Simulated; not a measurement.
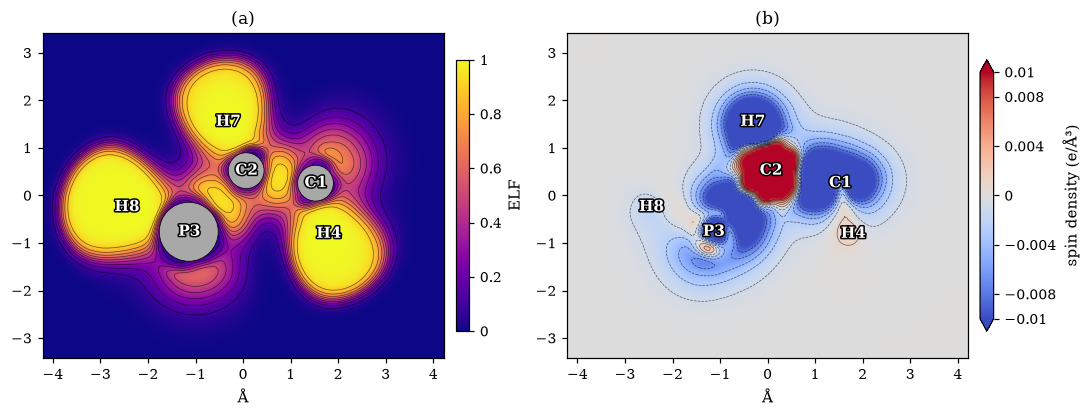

Figure 1: C2H7P (charge +1, doublet). (a) electron localisation function; (b) spin density (α minus β) on the plane of atoms C1, C2 and H7. Grey discs cover the atomic cores in the ELF map.

Geometry: r2SCAN-D4/def2-SVP.

Method: isolated molecule in a Gaussian basis; Kohn-Sham density functional theory, functional PBE0.

```yaml
atoms:
  - { symbol: C, position_ang: [-1.6740, -1.6197, -0.3671] }
  - { symbol: C, position_ang: [-0.4313, -1.4029, -1.1419] }
  - { symbol: P, position_ang: [0.3467, 0.1728, -1.2881] }
  - { symbol: H, position_ang: [-2.0675, -0.7179, 0.1232] }
  - { symbol: H, position_ang: [-2.4613, -2.0308, -1.0266] }
  - { symbol: H, position_ang: [-1.5044, -2.3927, 0.4057] }
  - { symbol: H, position_ang: [0.0558, -2.2324, -1.6694] }
  - { symbol: H, position_ang: [1.5262, 0.0992, -2.0548] }
  - { symbol: H, position_ang: [0.7023, 0.7402, -0.0397] }
  - { symbol: H, position_ang: [-0.4742, 1.1552, -1.8958] }
```

What does the map show?

- Atoms in the plane: C, P and H.
- C–C (1.48 Å): the ELF peaks at about 0.95 between the atoms; localised, covalent bonding.
- C–P (1.76 Å): the ELF peaks at about 0.95 between the atoms: a covalent bond.
- C–H (1.10 Å): the ELF climbs to about 1 towards the hydrogen, as it does in any bond to H: a covalent bond by its length.
- P–H (1.41 Å): the ELF climbs to about 1 towards the hydrogen: a covalent bond by its length.
- The unpaired spin (1 electron) lies mostly on C2 (about 0.6) and P3 (about 0.1), in electrons by Hirshfeld's partition.

The run behind this (10 atoms in its input) took 5.7 s of wall time on 2 threads of Arm Neoverse V1. Launch command: `dft run input.yaml --threads 2 --pin off --max-ram 4350MiB --events-out events.jsonl --progress --plain --runs-dir runs`. The host was shared with other jobs. The program was a development build.
